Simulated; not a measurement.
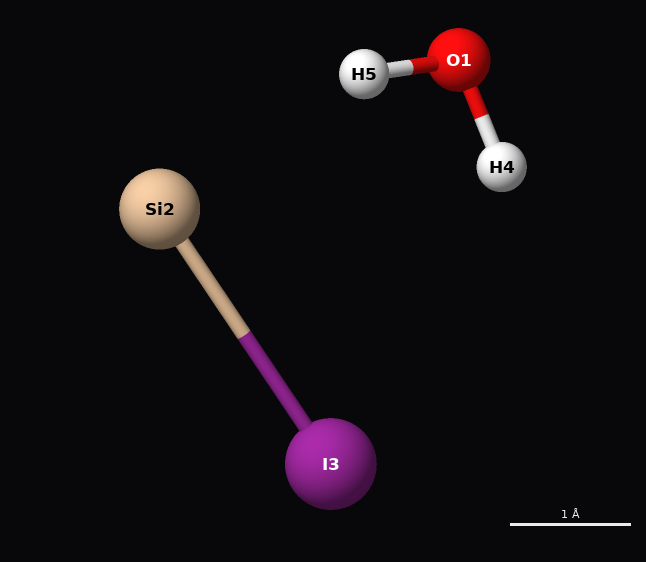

The atoms are numbered. State: charge −1, singlet. The geometry was computed by an optimisation with PBE0-D4/def2-TZVPD. No frequency run is at hand to confirm it as a minimum.

List the bonds and their lengths.

```tsv
bond	length (Å)
O1–H4	0.962
O1–H5	0.992
Si2–I3	2.594
```

Timing: the PBE0-D4/def2-TZVPD run behind this (5 atoms in its input) needed 67 s (wall time) on 2 threads of Arm Neoverse V1. The host was shared, and the program was a development build.
